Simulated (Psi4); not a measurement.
## Frequency calculation, with input and output: SnH2ClO2

SnH2ClO2, multiplicity 2, computed with PBE0/def2-SVP, UKS, dispersion D4, core potentials def2 (Psi4 1.11).

The geometry was optimised with PBE0/def2-SVP.

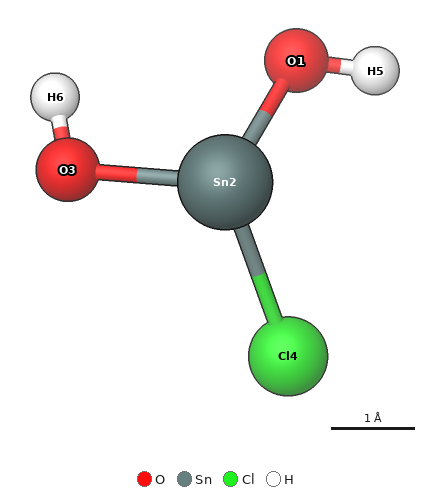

*The input geometry (ball-and-stick view, seen on its broad side; atoms are numbered from 1 in the order of the input). Sticks mark near contacts.*

### Input (clh2o2sn_ase.py)
```python
import numpy as np
from ase.calculators.psi4 import Psi4
from ase.io import read
from ase.vibrations import Vibrations

mol = read('clh2o2sn.xyz')
calc = Psi4(atoms=mol, method='pbe0-d4', basis='def2-SVP', memory='1600MB', num_threads=1, charge=0, multiplicity=2, label='clh2o2sn', reference='uks')
mol.calc = calc

vib = Vibrations(mol, delta=0.01)
vib.run()
vib.summary()
```

### File clh2o2sn.xyz
```
6
ClH2O2Sn
O     -0.465554     1.463672    -0.188732
Sn     0.361255    -0.292438    -0.649778
O      1.168993    -0.824244     1.086587
Cl    -1.350991    -1.882415    -1.079982
H     -1.198538     1.718564    -0.763587
H      1.260102    -0.047777     1.656334
```

Command:
```bash
python clh2o2sn_ase.py
```

### What the program printed
```
gradient() will perform analytic gradient computation.

   => Loading Basis Set <=

    Name: DEF2-SVP
    Role: ORBITAL
    Keyword: BASIS

    !!!  WARNING: ECP capability is in beta. Please check occupations closely.  !!!

   => PBE0-D4(BJ,EEQ)ATM: Empirical Dispersion <=

        a1 =       0.400856
        a2 =       5.029288
       alp =      16.000000
        s6 =       1.000000
        s8 =       1.200655
        s9 =       1.000000
        ga =       3.000000
        gc =       2.000000
        wf =       6.000000

         ---------------------------------------------------------
                                   SCF
                              UKS Reference
                        1 Threads,   1525 MiB Core
         ---------------------------------------------------------

  ==> Geometry <==

    Molecular point group: c1
    Full point group: C1

    Geometry (in Angstrom), charge = 0, multiplicity = 2:

       Center              X                  Y                   Z               Mass
    ------------   -----------------  -----------------  -----------------  -----------------
         O           -0.504659742466     1.934764908848     0.342856637380    15.994914619570
         SN           0.322149257534     0.178654908848    -0.118189362620   119.902201630000
         O            1.129887257534    -0.353151091152     1.618175637380    15.994914619570
         CL          -1.390096742466    -1.411322091152    -0.548393362620    34.968852682000
         H           -1.237643742466     2.189656908848    -0.231998362620     1.007825032230
         H            1.220996257534     0.423315908848     2.197922637380     1.007825032230

  Running in c1 symmetry.

  Rotational constants: A =      0.15231  B =      0.07480  C =      0.05987 [cm^-1]
  Rotational constants: A =   4566.04364  B =   2242.58139  C =   1794.99655 [MHz]
  Nuclear repulsion =  253.819791461882971

  Charge       = 0
  Multiplicity = 2
  Electrons    = 57
  Nalpha       = 29
  Nbeta        = 28

  ==> Algorithm <==

  SCF Algorithm Type is DF.
  DIIS enabled.
  MOM disabled.
  Fractional occupation disabled.
  Guess Type is SAD.
  Energy threshold   = 1.00e-08
  Density threshold  = 1.00e-08
  Integral threshold = 1.00e-12

  ==> Primary Basis <==

  Basis Set: DEF2-SVP
    Blend: DEF2-SVP
    Number of shells: 36
    Number of basis functions: 82
    Number of Cartesian functions: 87
    Spherical Harmonics?: true
    Max angular momentum: 2

  Core potential: DEF2-SVP
    Number of shells: 4
    Number of ECP primitives: 18
    Number of ECP core electrons: 28
    Max angular momentum: 3

  ==> DFT Potential <==

   => LibXC <=

    Version 7.1.2

   => Composite Functional: PBE0-D4BJEEQATM <=

    PBE0-d4bjeeqatm Hyb-GGA Exchange-Correlation Functional

    Deriv               =              1
    GGA                 =           TRUE
    Meta                =          FALSE

    Exchange Hybrid     =           TRUE
    MP2 Hybrid          =          FALSE

   => Exchange Functionals <=

    0.7500   Perdew, Burke & Ernzerhof

   => Exact (HF) Exchange <=

    0.2500               HF

   => Correlation Functionals <=

    1.0000   Perdew, Burke & Ernzerhof

   => LibXC Density Thresholds  <==

    XC_HYB_GGA_XC_PBEH:  1.00E-15

   => Molecular Quadrature <=

    Radial Scheme          =       TREUTLER
    Pruning Scheme         =           NONE
    Nuclear Scheme         =       TREUTLER

    Blocking Scheme        =         OCTREE
    BS radius alpha        =              1
    Pruning alpha          =              1
    Radial Points          =             75
    Spherical Points       =            302
    Total Points           =         129625
    Total Blocks           =           1040
    Max Points             =            256
    Max Functions          =             80
    Weights Tolerance      =       1.00E-15

   => Loading Basis Set <=

    Name: (DEF2-SVP AUX)
    Role: JKFIT
    Keyword: DF_BASIS_SCF

  ==> Integral Setup <==

  DFHelper Memory: AOs need 0.030 GiB; user supplied 0.899 GiB.
  SCF_SUBTYPE=INCORE selected. In-core MEM_DF algorithm will be used.
  Using in-core AOs.

  ==> MemDFJK: Density-Fitted J/K Matrices <==

    J tasked:                   Yes
    K tasked:                   Yes
    wK tasked:                   No
    Memory [MiB]:               920
    Algorithm:                 Core
    Schwarz Cutoff:           1E-12
    Mask sparsity (%):       4.4021
    Fitting Condition:        1E-10

   => Auxiliary Basis Set <=

  Basis Set: (DEF2-SVP AUX)
    Blend: DEF2-UNIVERSAL-JKFIT
    Number of shells: 146
    Number of basis functions: 536
    Number of Cartesian functions: 690
    Spherical Harmonics?: true
    Max angular momentum: 5

  Cached 100.0% of DFT collocation blocks in 0.218 [GiB].

  Minimum eigenvalue in the overlap matrix is 3.1802617764E-02.
  Reciprocal condition number of the overlap matrix is 8.1221148646E-03.
    Using symmetric orthogonalization.

  ==> Pre-Iterations <==

  SCF Guess: Superposition of Atomic Densities via on-the-fly atomic UHF (no occupation information).

   -------------------------
    Irrep   Nso     Nmo
   -------------------------
     A         82      82
   -------------------------
    Total      82      82
   -------------------------

  ==> Iterations <==

                           Total Energy        Delta E     RMS |[F,P]|

   @DF-UKS iter SAD:  -823.85004482624117   -8.23850e+02   0.00000e+00
   @DF-UKS iter   1:  -825.25523232470823   -1.40519e+00   1.16109e-02 ADIIS/DIIS
   @DF-UKS iter   2:  -823.69947390168647    1.55576e+00   2.39265e-02 ADIIS/DIIS
   @DF-UKS iter   3:  -825.59701288757799   -1.89754e+00   2.94435e-03 ADIIS/DIIS
   @DF-UKS iter   4:  -825.61293754265125   -1.59247e-02   2.26862e-03 ADIIS/DIIS
   @DF-UKS iter   5:  -825.62550977863202   -1.25722e-02   7.78449e-04 ADIIS/DIIS
   @DF-UKS iter   6:  -825.62733263927237   -1.82286e-03   1.45047e-04 ADIIS/DIIS
   @DF-UKS iter   7:  -825.62742920131814   -9.65620e-05   6.12781e-05 DIIS
   @DF-UKS iter   8:  -825.62744921021340   -2.00089e-05   2.29248e-05 DIIS
   @DF-UKS iter   9:  -825.62745280586228   -3.59565e-06   6.65917e-06 DIIS
   @DF-UKS iter  10:  -825.62745325799506   -4.52133e-07   2.24038e-06 DIIS
   @DF-UKS iter  11:  -825.62745331123961   -5.32445e-08   7.41661e-07 DIIS
   @DF-UKS iter  12:  -825.62745331453254   -3.29294e-09   1.72325e-07 DIIS
   @DF-UKS iter  13:  -825.62745331480130   -2.68756e-10   6.53755e-08 DIIS
   @DF-UKS iter  14:  -825.62745331482290   -2.16005e-11   1.63725e-08 DIIS
   @DF-UKS iter  15:  -825.62745331482643   -3.52429e-12   6.30978e-09 DIIS
  Energy and wave function converged.

  ==> Post-Iterations <==

   Electrons on quadrature grid:
      Nalpha   =   29.0000000737 ; deviation = 7.369e-08
      Nbeta    =   28.0000016534 ; deviation = 1.653e-06
      Ntotal   =   57.0000017271 ; deviation = 1.727e-06

   @Spin Contamination Metric:   5.309723401E-03
   @S^2 Expected:                7.500000000E-01
   @S^2 Observed:                7.553097234E-01
   @S   Expected:                5.000000000E-01
   @S   Observed:                5.000000000E-01

    Orbital Energies [Eh]
    ---------------------

    Alpha Occupied:

       1A   -101.667195     2A    -19.223122     3A    -19.219789
       4A     -9.517676     5A     -7.258266     6A     -7.250280
       7A     -7.249985     8A     -5.187426     9A     -3.521998
      10A     -3.519847    11A     -3.518668    12A     -1.103437
      13A     -1.096126    14A     -1.086521    15A     -1.083799
      16A     -1.083025    17A     -0.993617    18A     -0.971851
      19A     -0.819834    20A     -0.551934    21A     -0.496013
      22A     -0.439410    23A     -0.378570    24A     -0.370796
      25A     -0.359009    26A     -0.334216    27A     -0.326422
      28A     -0.323879    29A     -0.261817

    Alpha Virtual:

      30A     -0.005827    31A      0.003022    32A      0.008619
      33A      0.092711    34A      0.114550    35A      0.182241
      36A      0.215335    37A      0.268894    38A      0.271156
      39A      0.353736    40A      0.357162    41A      0.378833
      42A      0.486403    43A      0.557352    44A      0.628684
      45A      0.637477    46A      0.663222    47A      0.799457
      48A      0.805722    49A      0.811192    50A      0.815293
      51A      0.871613    52A      0.945905    53A      0.952830
      54A      0.989781    55A      1.023918    56A      1.029715
      57A      1.060328    58A      1.086730    59A      1.156732
      60A      1.250243    61A      1.305154    62A      1.357730
      63A      1.463513    64A      1.464181    65A      1.593741
      66A      1.653903    67A      2.210675    68A      2.220436
      69A      2.651590    70A      2.664952    71A      2.733059
      72A      2.765962    73A      2.943886    74A      2.963390
      75A      2.969696    76A      2.983053    77A      3.697489
      78A      3.716142    79A     14.566832    80A     15.176267
      81A     15.337730    82A     51.886281

    Beta Occupied:

       1A   -101.665795     2A    -19.218078     3A    -19.214882
       4A     -9.516309     5A     -7.254113     6A     -7.249224
       7A     -7.249010     8A     -5.184949     9A     -3.519902
      10A     -3.517791    11A     -3.516595    12A     -1.099098
      13A     -1.092354    14A     -1.082223    15A     -1.080772
      16A     -1.079341    17A     -0.982219    18A     -0.960881
      19A     -0.810130    20A     -0.539320    21A     -0.489340
      22A     -0.426146    23A     -0.356441    24A     -0.351250
      25A     -0.347730    26A     -0.323085    27A     -0.322346
      28A     -0.318460

    Beta Virtual:

      29A     -0.158561    30A      0.011477    31A      0.018674
      32A      0.024614    33A      0.099769    34A      0.120121
      35A      0.191837    36A      0.226643    37A      0.276342
      38A      0.279589    39A      0.365328    40A      0.371980
      41A      0.405055    42A      0.497873    43A      0.567621
      44A      0.634177    45A      0.640978    46A      0.668513
      47A      0.803342    48A      0.807467    49A      0.821987
      50A      0.826729    51A      0.883952    52A      0.948659
      53A      0.957796    54A      0.999721    55A      1.031619
      56A      1.034720    57A      1.071589    58A      1.091952
      59A      1.162671    60A      1.256969    61A      1.311611
      62A      1.363348    63A      1.465099    64A      1.465919
      65A      1.597496    66A      1.657853    67A      2.213784
      68A      2.223239    69A      2.665647    70A      2.678295
      71A      2.746498    72A      2.779106    73A      2.954574
      74A      2.969283    75A      2.974157    76A      2.991544
      77A      3.701792    78A      3.720261    79A     14.574936
      80A     15.179002    81A     15.340225    82A     51.888225

    Final Occupation by Irrep:
              A
    DOCC [    28 ]
    SOCC [     1 ]
    NA   [    29 ]
    NB   [    28 ]

  @DF-UKS Final Energy:  -825.62745331482643

   => Energetics <=

    Nuclear Repulsion Energy =            253.8197914618829714
    One-Electron Energy =               -1726.6447534711473963
    Two-Electron Energy =                 695.7381288340553738
    DFT Exchange-Correlation Energy =     -48.5363171309821908
    Empirical Dispersion Energy =          -0.0043030086351221
    VV10 Nonlocal Energy =                  0.0000000000000000
    Total Energy =                       -825.6274533148264254

  UHF NO Occupations:
  HONO-2 :   27  A 1.9992227
  HONO-1 :   28  A 1.9987220
  HONO-0 :   29  A 1.0000000
  LUNO+0 :   30  A 0.0012780
  LUNO+1 :   31  A 0.0007773
  LUNO+2 :   32  A 0.0004499
  LUNO+3 :   33  A 0.0000310

Computation Completed

Properties will be evaluated at   0.000000,   0.000000,   0.000000 [a0]

Properties computed using the SCF density matrix

 Multipole Moments:

 ------------------------------------------------------------------------------------
     Multipole            Electronic (a.u.)      Nuclear  (a.u.)        Total (a.u.)
 ------------------------------------------------------------------------------------

 L = 1.  Multiply by 2.5417464519 to convert [e a0] to [Debye]
 Dipole X            :         22.1508619          -21.8437002            0.3071617
 Dipole Y            :          9.9266770           -9.0634746            0.8632025
 Dipole Z            :        -11.3520674           10.8306428           -0.5214246
 Magnitude           :                                                    1.0542061

 ------------------------------------------------------------------------------------

	total time  =          5 seconds =       0.08 minutes

         ------------------------------------------------------------
                                   SCF GRAD
         ------------------------------------------------------------

  ==> Geometry <==

    Molecular point group: c1
    Full point group: C1

    Geometry (in Angstrom), charge = 0, multiplicity = 2:

       Center              X                  Y                   Z               Mass
    ------------   -----------------  -----------------  -----------------  -----------------
         O           -0.504659742466     1.934764908848     0.342856637380    15.994914619570
         SN           0.322149257534     0.178654908848    -0.118189362620   119.902201630000
         O            1.129887257534    -0.353151091152     1.618175637380    15.994914619570
         CL          -1.390096742466    -1.411322091152    -0.548393362620    34.968852682000
         H           -1.237643742466     2.189656908848    -0.231998362620     1.007825032230
         H            1.220996257534     0.423315908848     2.197922637380     1.007825032230

  Nuclear repulsion =  253.819791461882971

  ==> Basis Set <==

  Basis Set: DEF2-SVP
    Blend: DEF2-SVP
    Number of shells: 36
    Number of basis functions: 82
    Number of Cartesian functions: 87
    Spherical Harmonics?: true
    Max angular momentum: 2

  Core potential: DEF2-SVP
    Number of shells: 4
    Number of ECP primitives: 18
    Number of ECP core electrons: 28
    Max angular momentum: 3

  ==> DFJKGrad: Density-Fitted SCF Gradients <==

    Gradient:                    1
    J tasked:                  Yes
    K tasked:                  Yes
    wK tasked:                  No
    Integrals threads:           1
    Memory [MiB]:             1144
    Schwarz Cutoff:          1E-12
    Fitting Condition:       1E-10

   => Auxiliary Basis Set <=

  Basis Set: (DEF2-SVP AUX)
    Blend: DEF2-UNIVERSAL-JKFIT
    Number of shells: 146
    Number of basis functions: 536
    Number of Cartesian functions: 690
    Spherical Harmonics?: true
    Max angular momentum: 5

  ==> DFT Potential <==

   => LibXC <=

    Version 7.1.2

   => Composite Functional: PBE0-D4BJEEQATM <=

    PBE0-d4bjeeqatm Hyb-GGA Exchange-Correlation Functional

    Deriv               =              1
    GGA                 =           TRUE
    Meta                =          FALSE

    Exchange Hybrid     =           TRUE
    MP2 Hybrid          =          FALSE

   => Exchange Functionals <=

    0.7500   Perdew, Burke & Ernzerhof

   => Exact (HF) Exchange <=

    0.2500               HF

   => Correlation Functionals <=

    1.0000   Perdew, Burke & Ernzerhof

   => LibXC Density Thresholds  <==

    XC_HYB_GGA_XC_PBEH:  1.00E-15

   => Molecular Quadrature <=

    Radial Scheme          =       TREUTLER
    Pruning Scheme         =           NONE
    Nuclear Scheme         =       TREUTLER

    Blocking Scheme        =         OCTREE
    BS radius alpha        =              1
    Pruning alpha          =              1
    Radial Points          =             75
    Spherical Points       =            302
    Total Points           =         129625
    Total Blocks           =           1040
    Max Points             =            256
    Max Functions          =             80
    Weights Tolerance      =       1.00E-15

  -Total Gradient:
     Atom            X                  Y                   Z
    ------   -----------------  -----------------  -----------------
       1       -0.000198253042    -0.000087585135    -0.000540953547
       2        0.000097692568    -0.000127107588    -0.000670909062
       3       -0.001203026080    -0.004276629634    -0.003605386273
       4        0.000629444225     0.000049184994     0.000621454635
       5       -0.000036863387     0.000402084543     0.000497980989
       6        0.000528820919     0.004024532464     0.003485300087

	total time  =          1 seconds =       0.02 minutes
```

### Standard output
```
---------------------
  #    meV     cm^-1
---------------------
  0    2.2i     17.5i
  1    1.6i     12.6i
  2    0.6i      4.9i
  3    0.1i      0.9i
  4    0.1       0.4
  5    1.3      10.8
  6    9.6      77.7
  7   13.2     106.4
  8   19.0     152.9
  9   21.6     174.1
 10   26.1     210.8
 11   43.8     353.1
 12   73.0     588.7
 13   74.4     600.4
 14   97.0     782.0
 15  103.9     837.9
 16  478.0    3855.4
 17  480.8    3878.3
---------------------
Zero-point energy: 0.721 eV
```

### Summary

```json
{"quantity": "outcome", "value": "converged"}
{"quantity": "total energy", "value": "−825.627483 hartree"}
{"quantity": "dispersion energy", "value": "−0.004302 hartree"}
{"quantity": "basis functions", "value": "82"}
{"quantity": "⟨S²⟩", "value": "0.755"}
{"quantity": "dipole moment", "value": "2.69 D"}
{"quantity": "hardware", "value": "1 thread of Intel Xeon (Granite Rapids), 64 GiB of memory available, shared host"}
{"quantity": "wall time", "value": "4.1 min"}
{"quantity": "peak memory", "value": "1.2 GiB"}
```
